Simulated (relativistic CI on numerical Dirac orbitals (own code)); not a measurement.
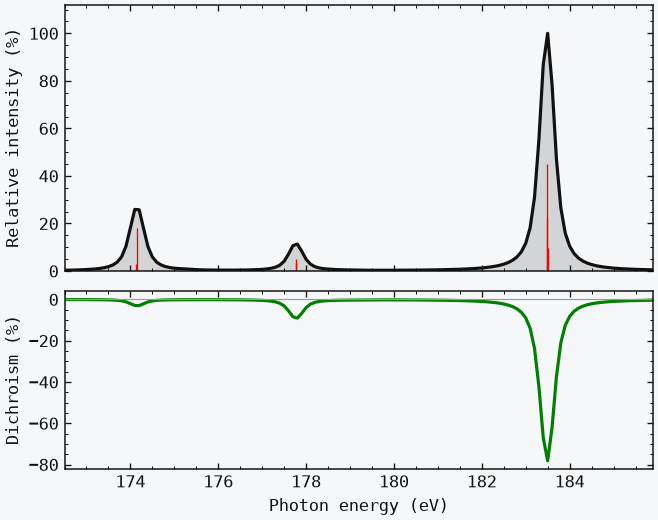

Computed core-level spectrum (absorption) of an ion of charge +3 in a field of Oh symmetry with B40 = 1,340, B60 = 830 cm⁻¹ (Wybourne parameters). Sticks are the strongest transitions, on a scale of their own. Multiplet model: relativistic Dirac–Coulomb–Breit theory, one configuration a step, Slater integrals scaled by 0.9, 10 K, Voigt broadening (Lorentzian 0.3 eV, Gaussian 0.2 eV full widths), computed with a radial Dirac CI code. Dichroism is for the ground state at zero temperature, magnetised by a magnetic field of 10 T along z.

### Which element and which edge or line is it?

N₄,₅ X-ray absorption of Tm³⁺, initial configuration [Xe] 4f¹². The main maxima lie at 174.1 eV (26), 177.8 eV (11) and 183.5 eV (100), heights in % of the largest; the centroid is at 181.2 eV. The ground state has S = 0.99. The circular dichroism (Δm = −1 less Δm = +1) is largest at 183.5 eV, −78 % of the isotropic maximum. The magnetised ground state has ⟨Lz⟩ = −1.30 and ⟨Sz⟩ = −0.26.

Caveat: free-ion energies, so absolute edge positions are off by a few eV from solids; core and valence shell share one n, so the strongest features autoionise and are far broader and can lie several eV off in experiment.
